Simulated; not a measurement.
A series of calculations on ZrHOCl$_{3}$F

**1. Relaxation**

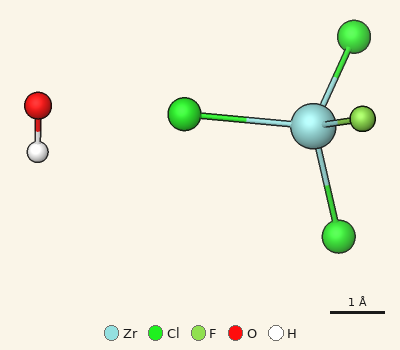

Starting structure of ZrHOCl₃F (multiplicity 2). A ball-and-stick model, seen face on.

The run was meant to prepare an end point of a later path (reaction) calculation, from a guessed geometry; whether the relaxed structure still is that end point isn't judged here.

These are results of UKS PBE/def2-SVP, not measurements.

Input
```yaml
crystal:
  periodic: [false, false, false]
  atoms:
    - { symbol: Zr, position_ang: [-0.022197, 0.010515, -0.073048] }
    - { symbol: Cl, position_ang: [0.03271, 0.037008, 2.399266] }
    - { symbol: F, position_ang: [1.740913, 0.003699, -0.752275] }
    - { symbol: Cl, position_ang: [-1.113709, 1.902275, -0.895583] }
    - { symbol: Cl, position_ang: [-1.111577, -1.907324, -0.840375] }
    - { symbol: O, position_ang: [0.003183, -0.018813, 5.188411] }
    - { symbol: H, position_ang: [-0.550424, -0.828461, 5.063004] }
magnetization:
  spin_polarized: true
  initial_magnetization: 1
basis:
  gaussian: { orbitals: def2-SVP }
hamiltonian:
  xc: pbe
relax:
  f_tol: 0.03
  max_steps: 50
```

Run as
```bash
dft run input.yaml --threads 4 --pin off --max-ram 5120MiB --backend cpu --events-out ev --progress --plain --runs-dir out
```

Predict the outcome.

The energy falls by 9.50 kJ/mol in 5 geometry steps. Largest force component: 1.4 eV/Å at the start, 0.005 eV/Å at the end. The atom that moves furthest after the best rigid fit is Cl2 (0.10 Å). By element the largest moves are Cl 0.10 Å, O 0.09 Å, H 0.05 Å, F 0.04 Å, Zr 0.04 Å. Near-neighbour distances that change, for instance: Zr1–Cl2 2.473 → 2.345 Å, Zr1–Cl4 2.334 → 2.340 Å, Zr1–Cl5 2.335 → 2.341 Å.

Step by step:

```json
{"step": "0", "E − E(0), kJ/mol": "0.00", "largest force component, eV/Å": "1.4120"}
{"step": "1", "E − E(0), kJ/mol": "-3.93", "largest force component, eV/Å": "1.4148"}
{"step": "2", "E − E(0), kJ/mol": "-9.43", "largest force component, eV/Å": "0.0854"}
{"step": "3", "E − E(0), kJ/mol": "-9.46", "largest force component, eV/Å": "0.0584"}
{"step": "4", "E − E(0), kJ/mol": "-9.47", "largest force component, eV/Å": "0.0385"}
{"step": "5", "E − E(0), kJ/mol": "-9.50", "largest force component, eV/Å": "0.0050"}
```

Final geometry:

```xyz
7

Zr   -0.0141    0.0145   -0.0363
Cl    0.0652    0.0663    2.3071
F     1.7538    0.0023   -0.7139
Cl   -1.1303    1.9063   -0.8425
Cl   -1.1172   -1.9217   -0.7537
O     0.0071   -0.0408    5.1059
H    -0.5856   -0.8280    5.0228
```

After the run, drawn alike:

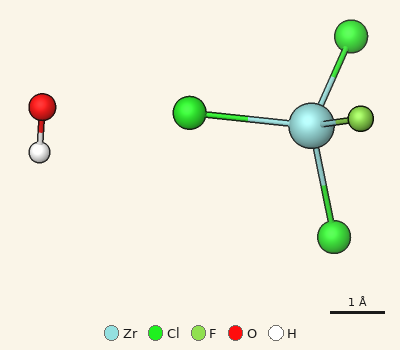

Limits of the set-up: the start holds two separate molecules, 2.8 Å apart at their closest, whose relative position is a soft coordinate and is computed without a dispersion correction.

**2. Relaxation**

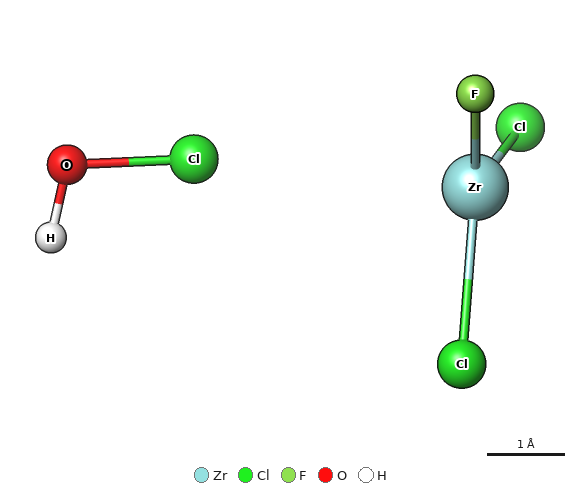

This is the input geometry for a relaxation of ZrHOCl$_{3}$F (multiplicity 2). A ball-and-stick model, seen from a free direction.

The run was meant to prepare an end point of a later path (reaction) calculation, from a guessed geometry; whether the relaxed structure still is that end point isn't judged here.

Computed with an electronic-structure code, UKS PBE/def2-SVP.

Input
```yaml
crystal:
  periodic: [false, false, false]
  atoms:
    - { symbol: Zr, position_ang: [-0.018047, 0.016805, -0.57404] }
    - { symbol: Cl, position_ang: [-0.042034, 0.181284, 3.133767] }
    - { symbol: F, position_ang: [1.879569, 0.022462, -0.63679] }
    - { symbol: Cl, position_ang: [-1.175673, 2.030412, -0.888183] }
    - { symbol: Cl, position_ang: [-1.16495, -2.029428, -0.598743] }
    - { symbol: O, position_ang: [0.103524, -0.180601, 4.74765] }
    - { symbol: H, position_ang: [-0.603489, -0.842035, 4.905739] }
magnetization:
  spin_polarized: true
  initial_magnetization: 1
basis:
  gaussian: { orbitals: def2-SVP }
hamiltonian:
  xc: pbe
relax:
  f_tol: 0.03
  max_steps: 50
output:
  orbitals: {}
```

Launched with:
```bash
dft run input.yaml --threads 4 --pin off --max-ram 5120MiB --backend cpu --events-out ev --progress --plain --runs-dir out
```

### What does the optimiser find from here?

O6 moves most after the best rigid fit: 2.10 Å. Largest moves by element: O 2.10 Å, Cl 1.49 Å, Zr 1.46 Å, H 1.44 Å, F 0.77 Å. Among the contacts that change: Zr1–O6 5.327 → 2.074 Å, Zr1–H7 5.577 → 2.819 Å, Zr1–Cl2 3.712 → 2.562 Å, Cl2–O6 1.660 → 2.482 Å. New bonds form, among them: Zr1–Cl2 (3.71 → 2.56 Å), Zr1–O6 (5.33 → 2.07 Å). Bonds break, among them: Cl2–O6 (1.66 → 2.48 Å). Among the angles between lasting bonds that change: Cl4–Zr1–Cl5 120.4° → 99.9°, F3–Zr1–Cl5 119.4° → 104.6°, F3–Zr1–Cl4 119.1° → 111.4°. Over 31 accepted moves (32 points after the start) the energy falls by 3.827 eV. Largest force component: 2.3 eV/Å at the start, 0.026 eV/Å at the end. The line search rejected the trial step at point 9 of the run, counted from 0.

Final geometry:

```xyz
7

Zr    0.0102   -0.0370    0.8879
Cl    0.5559    1.5130    2.8539
F     1.7255   -0.1701    0.0901
Cl   -1.3048    1.6058   -0.1737
Cl   -1.1376   -2.0031    0.1765
O    -0.0914   -0.8815    2.7793
H    -0.7789   -0.8284    3.4754
```

After the run, drawn alike:

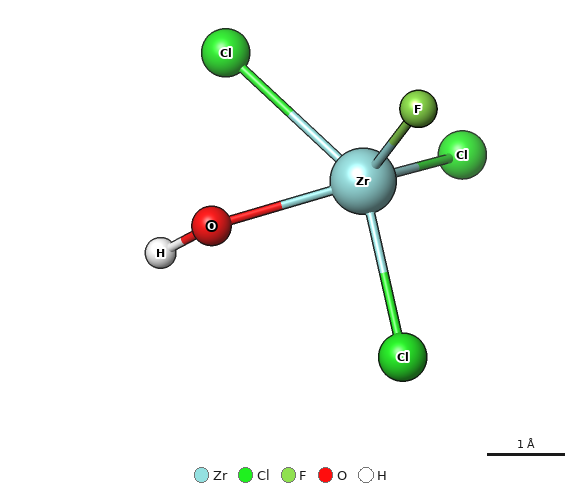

Limits of the set-up: the start holds two separate molecules, 3.7 Å apart at their closest, whose relative position is a soft coordinate and is computed without a dispersion correction.

**3. Path**

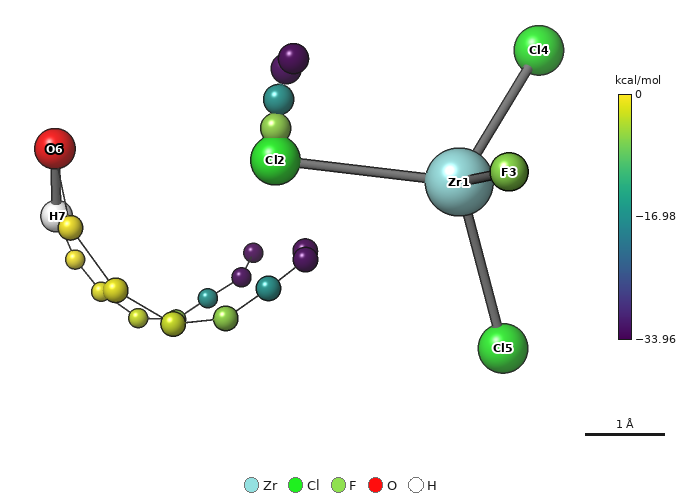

NEB run on ZrHOCl3F (multiplicity 2), made up at the start of ZrCl3F and HO. Images are numbered from 0 (start) to 8 (end). The start is drawn whole; smaller spheres mark the moving atoms (Cl, O, H) in the later images, joined by lines and coloured by the energy of the image relative to the start. The picture is a ball-and-stick view, seen face on.

Computed with an electronic-structure code, UKS PBE/def2-SVP. Set-up: 7 movable images; climbing image; force threshold 0.05 eV/Å; iteration limit 60; starting path through a guess of the saddle point.

Question: What moves, how far, and at what cost in energy?

Answer: Forming: Zr1–O6 (5.14 → 2.07 Å). No barrier shows: the energy is highest at the start, and the end lies 34.0 kcal/mol below the start. The band converged in 19 iterations. The largest component of the band force went from 7.4 to 0.043 eV/Å.

Limits of the set-up: the start holds two separate molecules, 2.8 Å apart at their closest, whose relative position is a soft coordinate and is computed without a dispersion correction.

Wall-clock times with 7 atoms in the input: PBE/def2-SVP relaxation (2 runs), 48 s to 1.8 min each; PBE/def2-SVP path search, 8.2 min. They ran on 4 threads of Intel Xeon Platinum 8259CL (Skylake/Cascade Lake). Each time covers all that its run computed. The hosts were shared, so the times are rough. The program was a development build.
